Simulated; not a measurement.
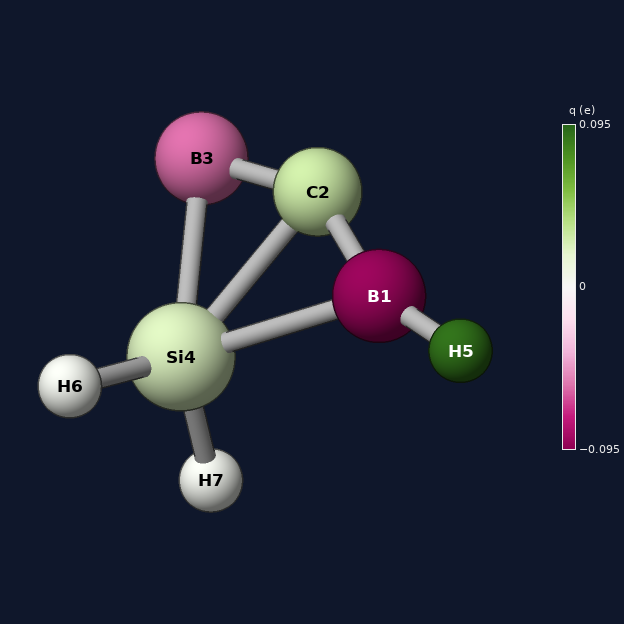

Atoms are coloured by their Mulliken charges. The species is neutral and a spin doublet. Computed geometry: PBE0-D4/def2-TZVP optimisation. No frequency run is at hand to confirm it as a minimum. Level of theory: UKS PBE0-D4/def2-TZVP.

Q: Which atom carries the highest charge (most positive or least negative)?

A: H5 (0.09 e).

Q: And the lowest?

A: B1 (−0.09 e).

List the Mulliken charges.

| atom | value (e) |
| --- | --- |
| B1 | −0.09 |
| C2 | 0.03 |
| B3 | −0.06 |
| Si4 | 0.02 |
| H5 | 0.09 |
| H6 | 0.00 |
| H7 | 0.00 |

Mulliken values depend strongly on the basis set and can even reverse the polarity of a bond.

Timing: the PBE0-D4/def2-TZVP run behind this (7 atoms in its input) took 31 s on 2 threads of Arm Neoverse V2. The host was shared, and the program was a development build.
